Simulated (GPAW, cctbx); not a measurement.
# Spherical atoms fitted to a bonded crystal: RuSi

RuSi in the cubic space group Pm3̄m, a = 2.942 Å. X-ray intensities were simulated from a PBE density from GPAW (a 450 eV cutoff and 8 × 8 × 8 k-points), with known thermal motion and noise (60,000 counts for the strongest reflection, and 0.5 % on top), and then refined in cctbx with spherical atoms, as is usual. The goodness of fit tells how far the misfit exceeds the noise, for three ranges of the data; d is the spacing of the reflecting planes.

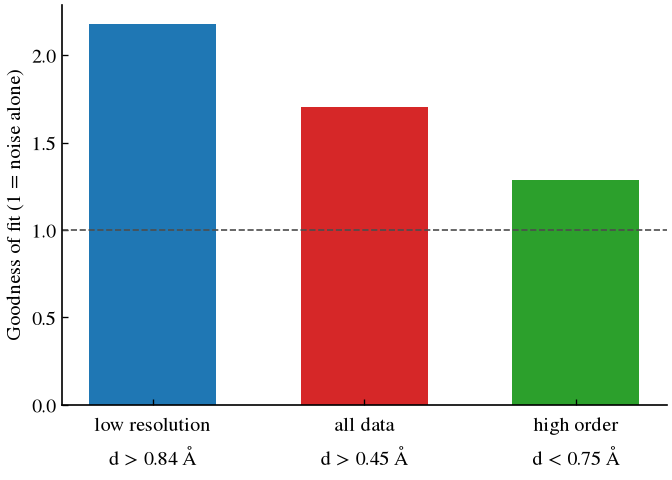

With the low-resolution data alone the goodness of fit is 2.2, with the high-order data 1.3. The shared and shifted outer electrons show at low angles; at high angles the cores do nearly all of the scattering, and they stay spherical. In all three fits the displacement parameters stay within 5 % or three standard uncertainties of the true ones.

```
          data  unique reflections  goodness of fit  R1 (%)
low resolution                  12             2.18    0.20
      all data                  49             1.70    0.25
    high order                  35             1.29    0.21
```

The structure is taken as given: this run doesn't tell whether it is the form that the compound takes at room conditions.

Run times and hardware (SiRu), on shared hosts:

| program | run | level | atoms | k-mesh | cutoff | hardware | runs | wall time |
| --- | --- | --- | --- | --- | --- | --- | --- | --- |
| GPAW | SCF and density | PBE | 2 | 8×8×8 | 450 eV | 4 MPI ranks of Arm Neoverse V1 | 1 | 6 s |
| cctbx | simulated reflections | – | – | – | – | 1 thread of Arm Neoverse V1 | 1 | 0.34 s |
| cctbx | refinement | – | – | – | – | 1 thread of Arm Neoverse V1 | 3 | 0.42 to 0.45 s each |

Each time is that of one step. Some steps read the files of earlier runs, which need not all be listed here.
